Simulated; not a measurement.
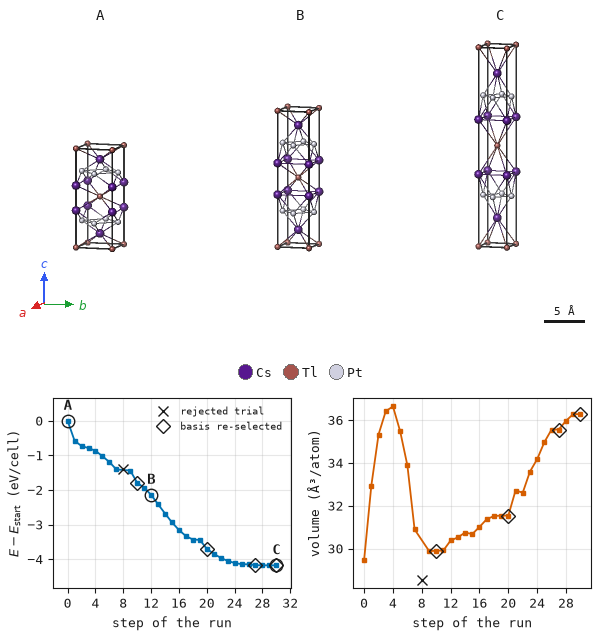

Frames of a relaxation of crystalline Cs2TlPt2 (built on the ThCr2Si2 type) (coarse preliminary run), marked on the history of the run. The picture is a ball-and-stick view of the conventional cell (2 times the calculation's cell), seen slightly off an axis. Lengths and directions refer to the drawn axes.

Case: ThCr2Si2 type (I4/mmm, No. 139).

Computed with an electronic-structure code, DFT PBE, scalar-relativistic, plane waves, PAW.

Input file:
```yaml
crystal:
  lattice:
    - [-2.4126368842, 2.4126368842, 6.3301858842]
    - [2.4126368842, -2.4126368842, 6.3301858842]
    - [2.4126368842, 2.4126368842, -6.3301858842]
  atoms:
    - { symbol: Cs, position: [0.626, 0.626, 0.0] }
    - { symbol: Cs, position: [0.374, 0.374, 0.0] }
    - { symbol: Tl, position: [0.0, 0.0, 0.0] }
    - { symbol: Pt, position: [0.25, 0.75, 0.5] }
    - { symbol: Pt, position: [0.75, 0.25, 0.5] }
basis:
  ecutwfc: 420
kpoints:
  mp_grid: { grid: [6, 6, 6] }
hamiltonian:
  xc: pbe
scf:
  occupations: { method: gaussian, width: 0.1 }
  lower_state_search: "off"
output:
  forces: true
  stress: true
  eigenvalues: true
relax:
  adjacent_minimum: "off"
  f_tol: 0.04
  max_steps: 70
  cell: { stress_tol: 0.4 }
```

Launched with:
```bash
dft run input.yaml --threads 1 --pin off --max-ram 2560MiB --backend cpu --events-out ev --progress --plain --runs-dir out
```

What happens along the run?

Answer. The largest moves relative to the cell, 0.29 Å, are those of Cs1 and Cs2. Cs2 goes along −c. Tl and Pt stay in place. Cell: a = b 4.825 → 3.775 Å (−21.8 %), c 12.660 → 25.463 Å (+101.1 %). Volume +23.1 %. Some distances before and after: Cs1–Cs2 3.190 → 6.998 Å, Tl3–Tl3 4.825 → 3.775 Å, Cs1–Cs1 4.825 → 3.775 Å, Pt4–Pt5 3.412 → 2.669 Å. Bonds break, among them: Cs1–Cs2 (3.19 → 7.00 Å). Among the angles between lasting bonds that change: Cs1–Pt5–Cs1 113.9° → 66.7°, Cs1–Pt5–Cs2 107.3° → 134.2°. The space group stays I4/mmm (No. 139). The energy falls by 4.175 eV per cell of the calculation in 25 accepted moves (30 points after the start). Largest force component: 0.57 eV/Å at the start, 0.00011 eV/Å at the end. Pressure: 7.66 GPa at the start and 0.01 GPa at the end. The line search rejected the trial step at point 8 of the run. The SCF was repeated 4 times at an unchanged geometry on a basis and grid sized afresh for the cell, which shifted the energy by 0.354 eV per cell of the calculation at most. The run took 9.2 min on 1 thread of Arm Neoverse V1, on a shared host, peak memory 0.48 GiB. From step 0 to 12: Cs atoms move most (0.18 Å), volume +3.1 %, energy −2.138 eV per cell of the calculation. From step 12 to 30: Cs atoms move most (0.55 Å), volume +19.4 %, energy −2.038 eV per cell of the calculation.

| step | E − E(0), meV/atom | largest force component, eV/Å | pressure, GPa | volume, Å³/atom | note |
| --- | --- | --- | --- | --- | --- |
| 0 | 0.00 | 0.5709 | 7.66 | 29.477 |  |
| 1 | -115.10 | 0.2317 | 2.69 | 32.943 |  |
| 2 | -145.39 | 0.3665 | 0.95 | 35.330 |  |
| 3 | -157.42 | 0.0930 | -0.16 | 36.418 |  |
| 4 | -172.78 | 0.1454 | -1.16 | 36.642 |  |
| 5 | -204.32 | 0.2837 | -1.84 | 35.478 |  |
| 6 | -237.74 | 0.4303 | -2.62 | 33.890 |  |
| 7 | -280.72 | 0.1717 | -0.83 | 30.897 |  |
| 8 | -280.18 | 0.1004 | 0.52 | 28.545 | rejected |
| 9 | -287.08 | 0.0037 | -0.21 | 29.895 |  |
| 10 | -357.80 | 0.0054 | 2.72 | 29.895 | same geometry, new basis |
| 11 | -386.59 | 0.0415 | 2.67 | 29.921 |  |
| 12 | -427.58 | 0.0019 | 2.08 | 30.382 |  |
| 13 | -482.25 | 0.0673 | 1.91 | 30.525 |  |
| 14 | -535.50 | 0.0014 | 1.81 | 30.753 |  |
| 15 | -587.09 | 0.1256 | 1.73 | 30.682 |  |
| 16 | -630.84 | 0.1524 | 1.72 | 31.016 |  |
| 17 | -665.82 | 0.1019 | 1.02 | 31.375 |  |
| 18 | -685.87 | 0.0639 | 0.34 | 31.521 |  |
| 19 | -688.03 | 0.0213 | -0.04 | 31.544 |  |
| 21 | -767.67 | 0.0207 | 0.92 | 32.714 |  |
| 22 | -791.70 | 0.0128 | 1.55 | 32.615 |  |
| 23 | -809.35 | 0.0542 | 0.70 | 33.598 |  |
| 24 | -821.45 | 0.0445 | 0.74 | 34.178 |  |
| 25 | -828.27 | 0.0161 | 0.22 | 34.974 |  |
| 26 | -829.30 | 0.0048 | -0.04 | 35.563 |  |
| 27 | -833.87 | 0.0044 | 0.19 | 35.563 | same geometry, new basis |
| 28 | -834.81 | 0.0013 | 0.09 | 35.971 |  |
| 29 | -835.01 | 0.0001 | 0.01 | 36.283 |  |
| 30 | -835.09 | 0.0001 | 0.01 | 36.283 | same geometry, new basis |
